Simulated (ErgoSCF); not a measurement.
# B3P86/3-21G run of SnClF (SMILES [F][Sn][Cl])

Aim: the energy change on altering one bond length of SnClF at B3P86/3-21G, from 2 runs. 

The results are computed with ErgoSCF 3.8.

2 further runs of the same task are left out: 1 that didn't finish, 1 set aside as unsound or not needed.

### Step 1. Starting point

The species is SnClF (3 atoms), meant as a singlet with charge 0. As SMILES, `[F][Sn][Cl]`. Geometry: relaxed at PBE0-D4/def2-TZVP.

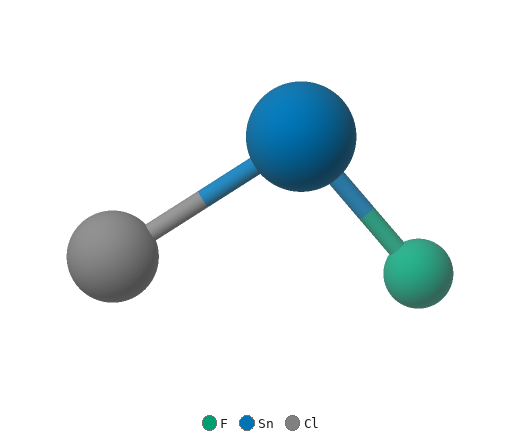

Viewed from a chosen angle; fluorine teal, tin blue, chlorine grey.

### Step 2. A single-point energy at B3P86/3-21G

Contents of mol.xyz:

```xyz
3

F     -1.389600     0.223100    -0.744400
Sn     0.164300     0.898100     0.190700
Cl     1.214300    -1.186000     0.540500
```

The run is started by

```
$ ergo -m mol.xyz -e 'set_nthreads(1)' -e 'spin_polarization = 0' -e 'tmpdir = "."' -e 'charge = 0' -e 'XC.type = "Turbo"' -e 'scf.use_diagonalization = 1' -e 'basis = "3-21G"' -e 'scf.output_mulliken_pop = 1' -e 'scf.max_number_of_iterations = 150' -e 'run "B3P86-G"'
```

The log of the run:

```text
[...]
INDF Weighted mixed functional:
[...]
INSC Energy   1 =      -5644.73412145972
[...]
INDE E_LUMO =         -0.13376565089
[...]
INSC Energy  19 =      -6557.98958195048  ( diff      0.000000000003638 )
[...]
RESC CONVERGED after  19 iterations.
RESC FINAL ENERGY:      -6557.98958195048
[...]
INSC SCF: dipole_moment_x [atomic units] =      -0.05288993
INSC SCF: dipole_moment_y [atomic units] =       1.39139287
INSC SCF: dipole_moment_z [atomic units] =       0.12522359
[...]
```

It took 11 s on 1 thread of Intel Xeon 6975P-C (Granite Rapids), shared host; peak memory 0.26 GiB.

### Step 3. The distorted shape

Contents of mol.xyz:

```xyz
3

F     -1.599610     0.639940    -0.814363
Sn    -0.045710     1.314940     0.120737
Cl     1.214300    -1.186000     0.540500
```

The run is started by

```
$ ergo -m mol.xyz -e 'set_nthreads("env")' -e 'scf.max_number_of_iterations = 150' -e 'scf.output_mulliken_pop = 1' -e 'spin_polarization = 0' -e 'basis = "3-21G"' -e 'scf.use_diagonalization = 1' -e 'tmpdir = "."' -e 'XC.type = "Turbo"' -e 'run "B3P86-G"'
```

The log of the run:

```text
[...]
INDF Weighted mixed functional:
[...]
INSC Energy   1 =      -5643.70767902719
[...]
INDE E_LUMO =         -0.15429239116
[...]
INSC Energy  29 =      -6557.97491083116  ( diff     -0.000000000010914 )
[...]
RESC CONVERGED after  29 iterations.
RESC FINAL ENERGY:      -6557.97491083116
[...]
INSC SCF: dipole_moment_x [atomic units] =      -0.49100216
INSC SCF: dipole_moment_y [atomic units] =       2.28951413
INSC SCF: dipole_moment_z [atomic units] =      -0.01756132
[...]
```

Wall time 15 s (1 thread of Intel Xeon 6975P-C (Granite Rapids), shared host); peak memory 0.26 GiB.

### Step 4. Results

Level: B3P86/3-21G.

| quantity | value |
| --- | --- |
| first shape: total energy | -6557.98958 Eh |
| first shape: dipole moment | 3.55 D |
| distorted shape: total energy | -6557.97491 Eh |
| distorted shape: dipole moment | 5.95 D |
| energy change with the Sn2–Cl3 bond stretched from 2.360 to 2.832 Å | 0.399 eV |

In words: With the Sn2–Cl3 bond stretched from 2.360 to 2.832 Å the energy rises by 0.40 eV (9.2 kcal/mol). The first shape isn't relaxed at this level, so the change isn't measured from a minimum. Mulliken charges (first shape) run from -0.49 on Cl3 to +0.89 on Sn2. Relativity is left out (first shape) although the molecule holds a heavy atom. Mulliken charges (distorted shape) run from -0.55 on Cl3 to +0.93 on Sn2; they depend strongly on the basis. Relativity is left out (distorted shape) although the molecule holds a heavy atom.
